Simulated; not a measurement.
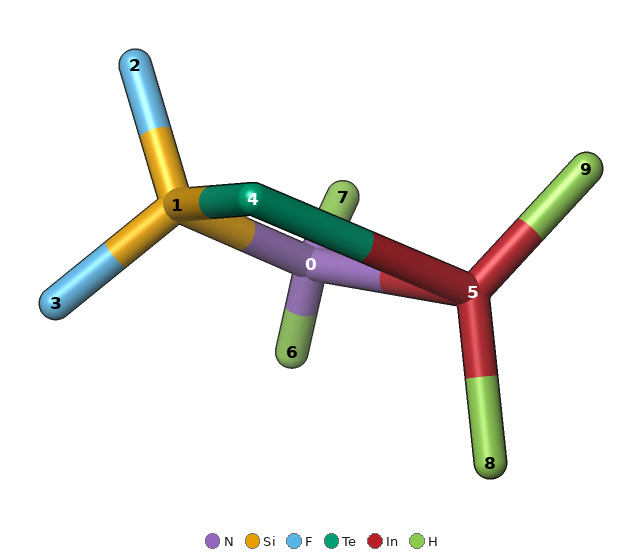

Starting geometry of the run. Atoms are numbered from 0, in the order of the input.

The calculation was set up as follows.

```yaml
crystal:
  periodic: [false, false, false]
  atoms:
    - {symbol: N, position_ang: [0.393372, -0.830956, 0.011464]}
    - {symbol: Si, position_ang: [-0.429194, -0.052329, -1.358932]}
    - {symbol: F, position_ang: [0.640658, -0.044110, -2.533343]}
    - {symbol: F, position_ang: [-1.549344, -1.083170, -1.813300]}
    - {symbol: Te, position_ang: [-1.205913, 2.100162, -0.613726]}
    - {symbol: In, position_ang: [0.102487, 0.924371, 1.606965]}
    - {symbol: H, position_ang: [-0.050254, -1.690461, 0.318253]}
    - {symbol: H, position_ang: [1.374699, -1.024874, -0.159099]}
    - {symbol: H, position_ang: [-0.985216, 0.213164, 2.726132]}
    - {symbol: H, position_ang: [1.708706, 1.488201, 1.815575]}
basis:
  gaussian: {orbitals: def2-SVP}
hamiltonian: {xc: {name: revPBE}, dispersion: d3bjatm}
md: {timestep: 0.5 fs, n_steps: 20, ensemble: nvt_nose_hoover, temperature: 300, initial_velocities: maxwell_boltzmann, seed: 793}
```

Command:

```sh
dft run in.yaml --threads 2 --pin off --events-out ev --progress --plain --max-ram 20480MiB --backend cpu
```

What the program printed (its end):

```
mean field -27329.29344779 eV, -1004.3330097459 hartree, gradient 1.6e-5 eV, S^2 0.000000; 1 other end points of the search recorded, 0 dependent functions left out
the calculation of the forces begins
reference -27329.29350627 eV, -1004.3330118949 hartree; 44, 44 occupied and 88, 88 virtual orbitals, 1532 factors
md step    20: t =    10.00 fs  T =   276.0 K  F+E_penalty+E_count = -27329.99282428 eV  E_kin = 0.285451 eV  conserved = -27329.70772300 eV  (30 SCF iters)
Total energy: -27329.99288276 eV, -1004.3587135068 hartree
Atom 0 at     0.409804    -0.804528     0.012377 Å, force    -0.636103     0.338305     0.138168 eV/Å
Atom 1 at    -0.475289    -0.030239    -1.375563 Å, force     0.789221     0.446448     0.495777 eV/Å
Atom 2 at     0.667422    -0.042856    -2.520311 Å, force     0.469345     0.008691    -0.771038 eV/Å
Atom 3 at    -1.566402    -1.118928    -1.831561 Å, force    -0.739611    -0.748259    -0.265860 eV/Å
Atom 4 at    -1.210973     2.104344    -0.630545 Å, force    -0.432513     0.735944    -0.015294 eV/Å
Atom 5 at     0.117361     0.914949     1.633916 Å, force    -0.087314     0.163417     0.088132 eV/Å
Atom 6 at    -0.056593    -1.681622     0.222500 Å, force    -0.122205    -0.633405     0.369406 eV/Å
Atom 7 at     1.392362    -0.991842    -0.148687 Å, force     0.627179    -0.157684    -0.272137 eV/Å
Atom 8 at    -1.204799     0.248116     2.594925 Å, force     0.472772     0.111903     0.000177 eV/Å
Atom 9 at     1.736242     1.622852     1.640543 Å, force    -0.340771    -0.265361     0.232668 eV/Å
Dipole moment:     0.367804    -0.496100     0.453287 e Å
```

The run converged.

Timing: the run behind this (10 atoms in its input) took 53 s (wall time) on 2 threads of AMD EPYC 7R13. The host was shared, so the time is rough. The program was a development build.
